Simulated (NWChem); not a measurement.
GeH4: energy and gradient calculation

The run: energy and gradient calculation of GeH4, SMILES [GeH4]. Method and program: BLYP/def2-TZVP, RKS (NWChem 7.3.0).

The geometry comes from this level: PBE0-D4/def2-TZVP.

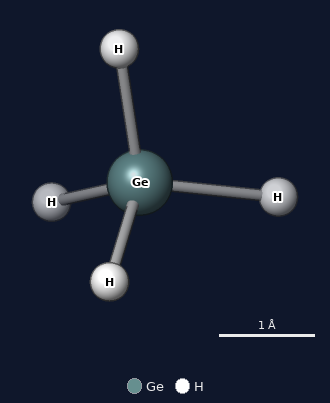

Fig. 1: The structure (ball-and-stick view, seen at a tilt). Sticks mark near contacts. Bond lengths as drawn: Ge–H 1.53 Å.

### Input file
```
start mol
title "GeH4"
memory stack 880 mb heap 220 mb global 1100 mb
charge 0

geometry units angstroms noautosym nocenter noautoz
 Ge       0.000100       0.000100       0.000000
 H        1.148100      -0.756300       0.680600
 H       -1.238800      -0.030000       0.904200
 H       -0.329200      -0.669100      -1.340600
 H        0.419800       1.455400      -0.244100
end

basis spherical bse
 Ge library def2-TZVP
 H library def2-TZVP
end

dft
 xc becke88 lyp
 grid xfine
 convergence energy 1e-08
 maxiter 100
 mulliken
 print low
end

task dft gradient
```

Machine: 1 thread of AMD EPYC (Zen 5), 16 GiB of memory available, shared host.

Run as:
```bash
nwchem mol.nw > mol.out
```

### Log
```
Northwest Computational Chemistry Package (NWChem) 7.3.0
             --------------------------------------------------------

           Job information
           ---------------

    nwchem branch   = 7.3.0
    use scalapack   = T
    input           = mol.nw
    prefix          = mol.
    data base       = ./mol.db
    status          = startup
    nproc           =        1

           Memory information
           ------------------

    heap     =     28835840 doubles =      220.0 Mbytes
    stack    =    115343357 doubles =      880.0 Mbytes
    global   =    144179200 doubles =     1100.0 Mbytes (distinct from heap & stack)
    total    =    288358397 doubles =     2200.0 Mbytes
    verify   = yes
    hardfail = no

           Directory information
           ---------------------

  0 permanent = .
  0 scratch   = .

                                NWChem Input Module
                                -------------------

                                       GeH4
                                       ----

 Scaling coordinates for geometry "geometry" by  1.889725989
 (inverse scale =  0.529177249)

                             Geometry "geometry" -> ""
                             -------------------------

 Output coordinates in angstroms (scale by  1.889725989 to convert to a.u.)

  No.       Tag          Charge          X              Y              Z
 ---- ---------------- ---------- -------------- -------------- --------------
    1 Ge                  32.0000     0.00010000     0.00010000     0.00000000
    2 H                    1.0000     1.14810000    -0.75630000     0.68060000
    3 H                    1.0000    -1.23880000    -0.03000000     0.90420000
    4 H                    1.0000    -0.32920000    -0.66910000    -1.34060000
    5 H                    1.0000     0.41980000     1.45540000    -0.24410000

      Atomic Mass
      -----------

      Ge                73.921900
      H                  1.007825

 Effective nuclear repulsion energy (a.u.)      45.4204274897

            Nuclear Dipole moment (a.u.)
            ----------------------------
        X                 Y               Z
 ---------------- ---------------- ----------------
     0.0058581506     0.0060471232     0.0001889726

            XYZ format geometry
            -------------------
     5
 geometry
 Ge                    0.00010000     0.00010000     0.00000000
 H                     1.14810000    -0.75630000     0.68060000
 H                    -1.23880000    -0.03000000     0.90420000
 H                    -0.32920000    -0.66910000    -1.34060000
 H                     0.41980000     1.45540000    -0.24410000

 ==============================================================================
                                internuclear distances
 ------------------------------------------------------------------------------
       center one      |      center two      | atomic units |  angstroms
 ------------------------------------------------------------------------------
    2 H                |   1 Ge               |     2.89890  |     1.53403
    3 H                |   1 Ge               |     2.89896  |     1.53407
    4 H                |   1 Ge               |     2.89904  |     1.53410
    5 H                |   1 Ge               |     2.89913  |     1.53415
 ------------------------------------------------------------------------------
                         number of included internuclear distances:          4
 ==============================================================================

 ==============================================================================
                                 internuclear angles
 ------------------------------------------------------------------------------
        center 1       |       center 2       |       center 3       |  degrees
 ------------------------------------------------------------------------------
    2 H                |   1 Ge               |   3 H                |   109.46
    2 H                |   1 Ge               |   4 H                |   109.47
    2 H                |   1 Ge               |   5 H                |   109.49
    3 H                |   1 Ge               |   4 H                |   109.46
    3 H                |   1 Ge               |   5 H                |   109.47
    4 H                |   1 Ge               |   5 H                |   109.48
 ------------------------------------------------------------------------------
                            number of included internuclear angles:          6
 ==============================================================================

                      Basis "ao basis" -> "" (spherical)
                      -----
  [basis functions not shown]

 Summary of "ao basis" -> "" (spherical)
 ------------------------------------------------------------------------------
       Tag                 Description            Shells   Functions and Types
 ---------------- ------------------------------  ------  ---------------------
 Ge                        def2-TZVP                16       48   6s5p4d1f
 H                         def2-TZVP                 4        6   3s1p

                                 NWChem DFT Module
                                 -----------------

                                       GeH4

  Caching 1-el integrals
   Time after variat. SCF:      0.4

     ---------------------------------------------
      Total Density - Mulliken Population Analysis
     ---------------------------------------------

    Atom       Charge   Shell Charges
 -----------   ------   -------------------------------------------------------
    1 Ge  32    31.89   2.00  2.00  1.16  0.80  0.81  0.61  5.98  4.43  1.57  1.35  1.07  8.89  1.11  0.02  0.07  0.01
    2 H    1     1.03   0.22  0.54  0.26  0.01
    3 H    1     1.03   0.22  0.54  0.26  0.01
    4 H    1     1.03   0.22  0.54  0.26  0.01
    5 H    1     1.03   0.22  0.54  0.26  0.01
   Time prior to 1st pass:      0.4

           Memory utilization after 1st SCF pass:
           Heap Space remaining (MW):        0.00                 104
          Stack Space remaining (MW):      115.34           115342812

   convergence    iter        energy       DeltaE   RMS-Dens  Diis-err    time
 ---------------- ----- ----------------- --------- --------- ---------  ------
 d= 0,ls=0.0,diis     1  -2079.4063551763 -2.12D+03  5.28D-03  5.97D-01     1.4
 d= 0,ls=0.0,diis     2  -2079.4265486466 -2.02D-02  2.56D-03  9.57D-02     2.4
 d= 0,ls=0.0,diis     3  -2079.4297298329 -3.18D-03  6.84D-04  4.00D-02     3.5
 d= 0,ls=0.0,diis     4  -2079.4308471753 -1.12D-03  3.49D-04  1.02D-03     4.5
 d= 0,ls=0.0,diis     5  -2079.4309550086 -1.08D-04  3.28D-05  1.01D-05     5.6
  Resetting Diis
 d= 0,ls=0.0,diis     6  -2079.4309564907 -1.48D-06  6.59D-07  3.47D-09     6.7
 d= 0,ls=0.0,diis     7  -2079.4309564910 -3.71D-10  2.10D-07  1.73D-10     7.7

         Total DFT energy =    -2079.430956491033
      One electron energy =    -2986.861202311074
           Coulomb energy =      942.516250347726
    Exchange-Corr. energy =      -80.506432017411
 Nuclear repulsion energy =       45.420427489725

 Numeric. integr. density =       36.000000102792

     Total iterative time =      7.4s

     ---------------------------------------------
      Total Density - Mulliken Population Analysis
     ---------------------------------------------

    Atom       Charge   Shell Charges
 -----------   ------   -------------------------------------------------------
    1 Ge  32    31.89   2.00  2.00  1.17  0.78  0.94  0.49  5.98  4.47  1.54  1.52  0.89  8.81  1.10  0.13  0.05  0.01
    2 H    1     1.03   0.25  0.52  0.25  0.01
    3 H    1     1.03   0.25  0.52  0.25  0.01
    4 H    1     1.03   0.25  0.52  0.25  0.01
    5 H    1     1.03   0.25  0.52  0.25  0.01

     -------------------------------------------
      Total Density - Lowdin Population Analysis
     -------------------------------------------

    Atom       Charge   Shell Charges
 -----------   ------   -------------------------------------------------------
    1 Ge  32    31.72   2.00  2.00  1.12  0.83  0.61  0.42  5.92  3.99  2.06  1.33  1.19  8.46  1.24  0.36  0.17  0.03
    2 H    1     1.07   0.24  0.48  0.32  0.03
    3 H    1     1.07   0.24  0.48  0.32  0.03
    4 H    1     1.07   0.24  0.48  0.32  0.03
    5 H    1     1.07   0.24  0.48  0.32  0.03

                         DFT ENERGY GRADIENTS

    atom               coordinates                        gradient
                 x          y          z           x          y          z
   1 Ge      0.000189   0.000189   0.000000    0.000018  -0.000010   0.000013
   2 H       2.169594  -1.429200   1.286148   -0.002756   0.001799  -0.001626
   3 H      -2.340993  -0.056692   1.708690    0.002960   0.000065  -0.002161
   4 H      -0.622098  -1.264416  -2.533367    0.000778   0.001584   0.003195
   5 H       0.793307   2.750307  -0.461282   -0.001000  -0.003439   0.000579

 Task  times  cpu:        9.3s     wall:        9.3s
 Total times  cpu:        9.3s     wall:        9.3s
```

### Results in brief

```tsv
quantity	value
outcome	converged
total energy	−2079.430956 hartree
largest force	0.189 eV/Å
wall time	9.9 s
peak memory	0.14 GiB
```
